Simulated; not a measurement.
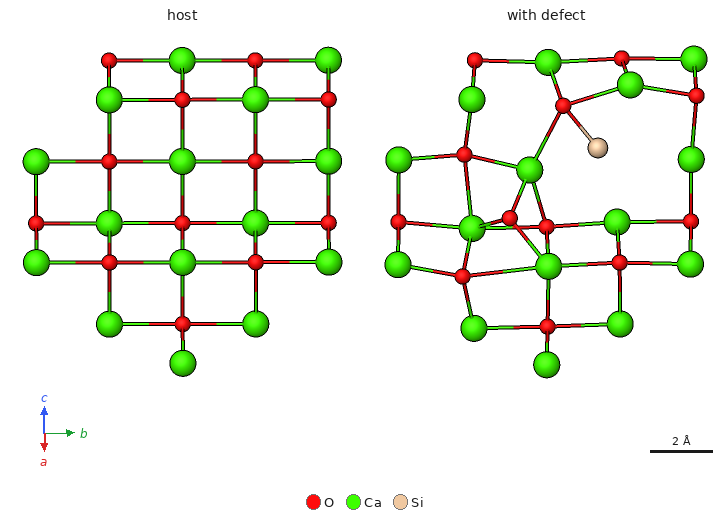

Left: perfect CaO. Right: the same region with a pair of point defects, after relaxing the atoms in a supercell of 64 sites. The picture is a ball-and-stick view of the atoms within 6.0 Å of one point, in a slice 3.4 Å thick across the line of sight, seen from a free direction.

Method: DFT, PBEsol, PAW, plane waves. Set-up: plane-wave cutoff 420 eV; k-point mesh 1 × 1 × 1; mesh shifted by (0.25, 0.25, 0.25); no spin polarisation. Fermi-Dirac smearing of 0.01 eV. The axes drawn are those of the host's conventional cell.

Which defect is it?

Answer. An oxygen atom is replaced by silicon and an extra oxygen atom is put between the host's atoms (an interstitial), the two sites 4.0 Å apart.

The charge state of the cell is 0.

How does the lattice respond?

Answer. In the host the O atom has 6 Ca at 2.38 Å; the Si atom ends with 2 O at 1.68 to 1.85 Å. The O atom starts with 4 Ca at 2.06 to 2.07 Å, 4 O at 2.06 to 2.07 Å around its place and ends with 4 Ca at 1.99 to 2.33 Å. Of the host's atoms, an oxygen atom moves furthest from its site, by 1.16 Å. The Si atom itself moves 0.99 Å from where it was put. The O atom itself moves 0.61 Å from where it was put.

Cost: the PBEsol relaxation behind this (65 atoms in its input) needed 6.3 min on 7 threads of Arm Neoverse V2. Launch command: `dft run in.yaml --threads 7 --pin off --max-ram 13300MiB --runs-dir r --events-out ev --progress --plain`. The machine was shared, so the time is rough. The program was a development build.
